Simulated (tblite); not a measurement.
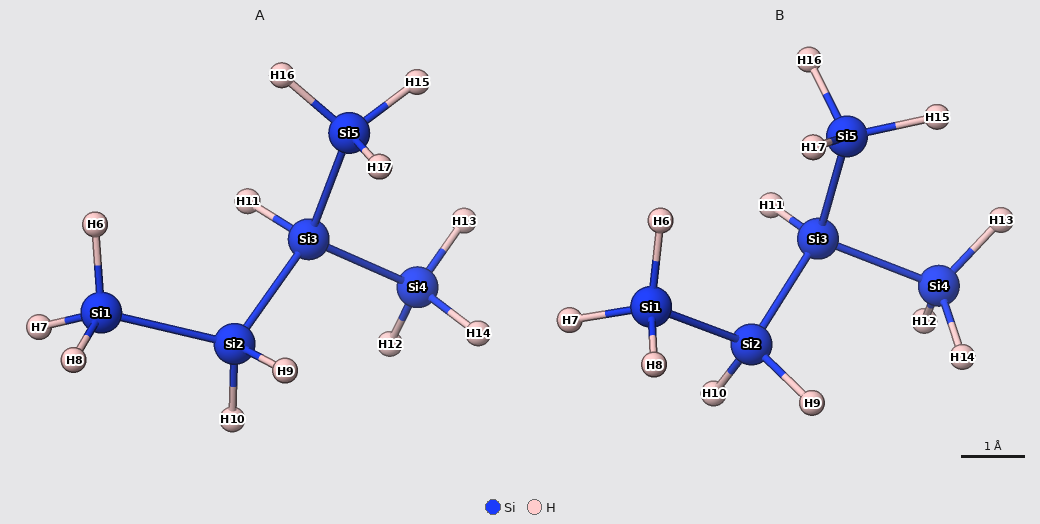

Two geometries of Si5H12, drawn at one scale. One is the start of a relaxation, the other its converged end. Style: ball-and-stick. Shown at a tilt.

Level of theory: GFN2-xTB geometry optimisation, gas phase in tblite. 

Question: Which one is relaxed?

Answer: Structure A is the relaxed one. H17 moves most after the best rigid fit: 1.43 Å. Largest moves by element: H 1.43 Å, Si 0.58 Å. Among the contacts that change: Si2–Si3 2.210 → 2.340 Å, Si3–Si5 2.218 → 2.326 Å, Si3–Si4 2.228 → 2.328 Å, Si1–Si2 2.220 → 2.313 Å. Among the angles between lasting bonds that change: H12–Si4–H13 114.3° → 106.1°, Si2–Si1–H8 107.4° → 114.6°, Si2–Si3–Si4 108.0° → 114.5°. Among other motions, groups turn about Si2–Si3 by about 40°, Si3–Si5 by about 35°, Si3–Si4 by about 25°. After 178 geometry steps the energy has fallen by 57.6 kJ/mol.

Timing: the GFN2-xTB geometry optimisation behind this (17 atoms in its input) took 1.7 s of wall time on one thread of Arm Neoverse V1, with a peak memory of 0.18 GiB. The host was shared with other jobs, which can slow a run.
